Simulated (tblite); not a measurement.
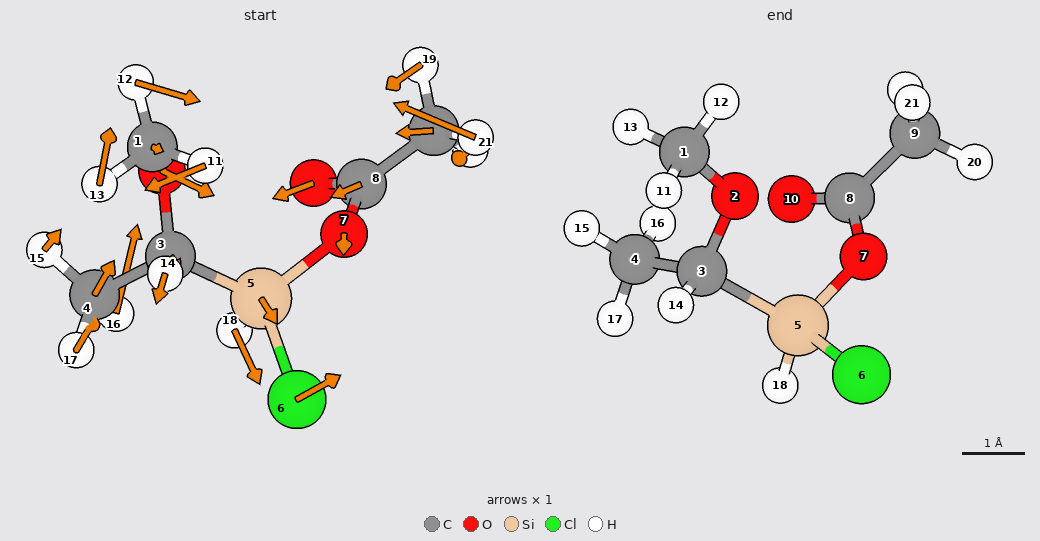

The structure of C5H11ClO3Si before (left) and after (right) a relaxation, at one scale. The orange arrows give the displacements, at their true length.

Style: ball-and-stick. Shown at a tilt.

Theory: GFN2-xTB geometry optimisation, gas phase in tblite. 

Summarise the run.

The largest move after the best rigid fit is that of H16, 1.53 Å. By element the largest moves are H 1.53 Å, O 1.11 Å, Cl 0.99 Å, C 0.75 Å, Si 0.55 Å. Among the contacts that change: Si5–Cl6 2.098 → 1.995 Å, C3–Si5 1.827 → 1.920 Å, C8–O10 1.278 → 1.198 Å, Si5–O7 1.720 → 1.647 Å. Bond angles that change, for instance: O2–C3–Si5 116.3° → 101.6°, O7–C8–C9 122.3° → 111.7°, C1–O2–C3 105.0° → 115.3°. Among other motions, groups turn about C8–C9 by about 65°, C3–Si5 by about 55°, O2–C3 by about 40°. Over 250 geometry steps the energy falls by 143.9 kJ/mol. The run took 2.4 s on 1 thread of Arm Neoverse V2, on a shared host.
